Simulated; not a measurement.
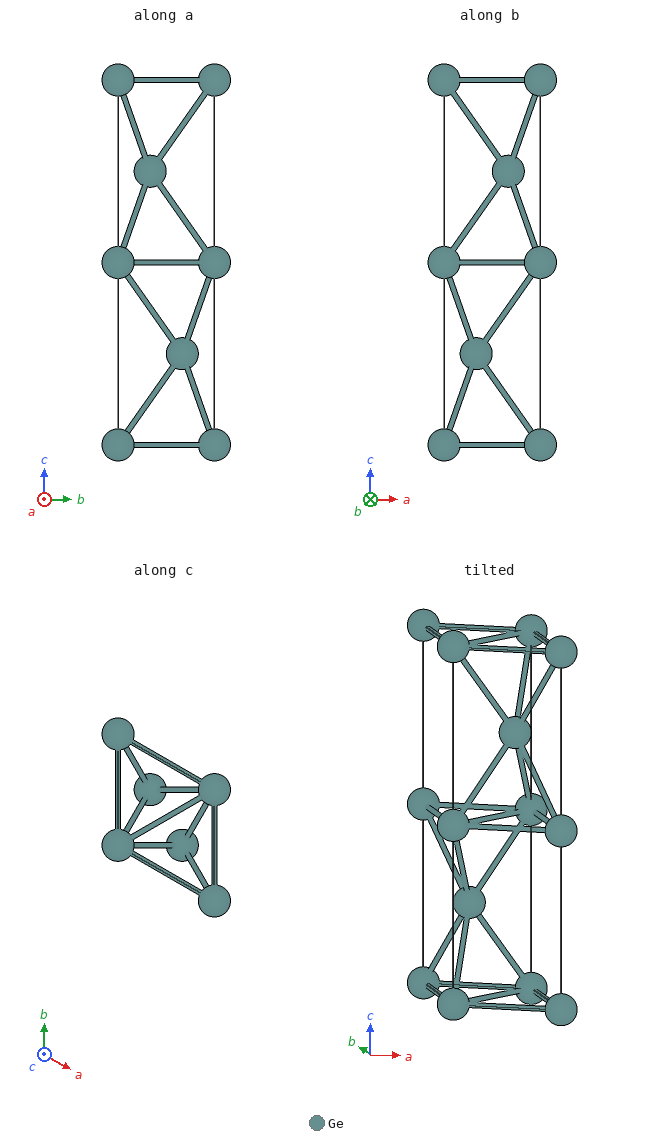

This ball-and-stick model is shown along the a axis, along the b axis, along the c axis and slightly off an axis. The conventional unit cell is drawn as a box.

Lattice parameters: a = 3.044 Å, b = 3.044 Å, c = 9.980 Å, α = 90.00°, β = 90.00°, γ = 120.00°. Put a along x and b in the xy plane.

**Convert the drawing into a POSCAR file.**

```
Ge
1.0
     3.044    0.000    0.000
    -1.522    2.636    0.000
     0.000    0.000    9.980
Ge
4
Direct
  0.0000 0.0000 0.0000
  0.0000 0.0000 0.5000
  0.3333 0.6667 0.2500
  0.6667 0.3333 0.7500
```

Starting structure: a structure type filled with this element by a generator (whether the element takes this form wasn't checked). Earlier steps of the study may have refined or changed the cell and positions. It was run through an electronic-structure code as a DFT input.
